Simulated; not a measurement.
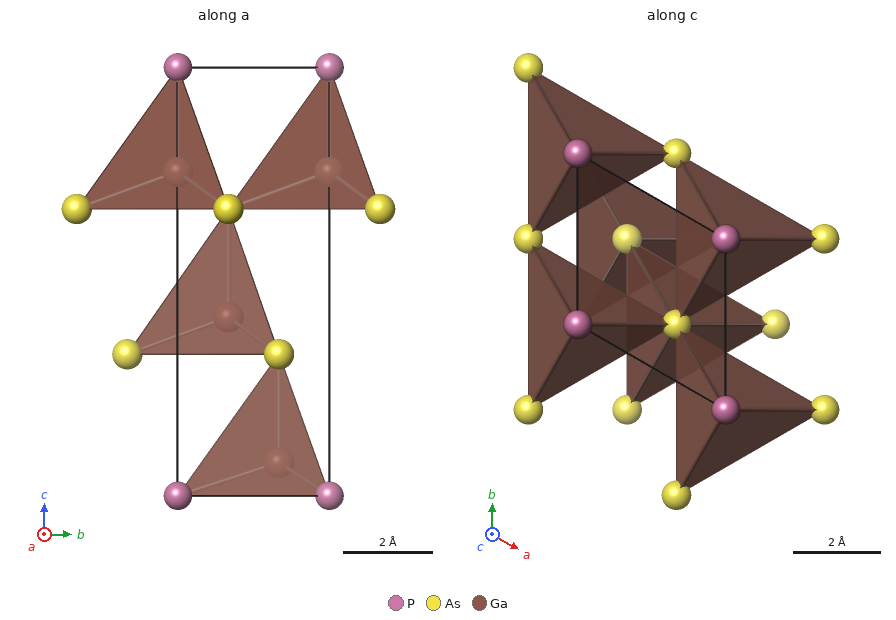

The figure gives a polyhedral picture of the atoms, viewed along the a axis and along the c axis. The parallelepiped is the conventional unit cell. Some atoms of the next cells are drawn as well.

Ga$_{3}$As$_{2}$P, space group P3m1 (No. 156), a = 3.96 Å, b = 3.96 Å, c = 9.68 Å, α = 90.00°, β = 90.00°, γ = 120.00°.

Results below were computed with an electronic-structure code, difference of finished runs, DFT, PBE, plane waves, PAW; the settings were wavefunction cutoff 420 eV.

**Classify it as metallic or gapped, with the value.**

A semiconductor at this level, with a gap of 0.81 eV.

Provenance: a structure type filled with these elements by a generator (whether the compound takes this form wasn't checked). Earlier steps of the study, as a rule a relaxation of our own, may have changed the cell and positions, so they can lie some per cent off the listed ones. The program was used for an electronic-structure calculation on it.
